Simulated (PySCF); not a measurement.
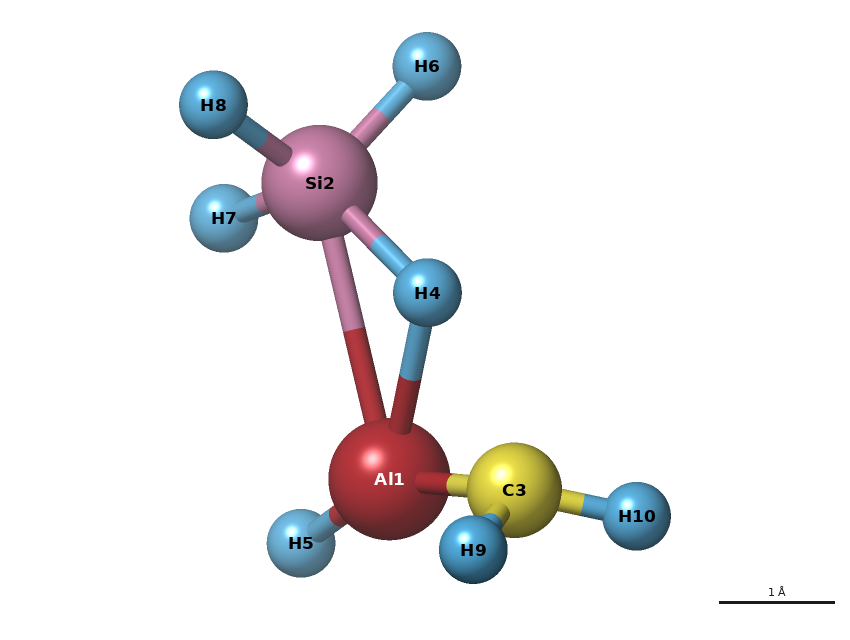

(Drawn from a calculation with PySCF.)

The view is orthographic, and the bar gives the scale. Geometry: start.

Give an XYZ file in the frame of the picture: x to the right, y up, z towards the viewer, origin at the mean of the atomic positions.

```xyz
10
CH7AlSi
Al  -0.03  -1.18  -0.41
Si  -0.64   1.41  -0.48
C    1.07  -1.28   1.13
H    0.30   0.45   0.58
H   -0.80  -1.74  -1.69
H    0.30   2.43  -0.96
H   -1.48   1.10  -1.67
H   -1.57   2.10   0.43
H    0.71  -1.80   2.02
H    2.13  -1.50   1.04
```

Cost: a run of the PBE0-D4/def2-SVP calculation behind this (10 atoms in its input) took 2.7 min on 4 threads of Arm Neoverse V2. The host was shared with other jobs, which can slow a run.
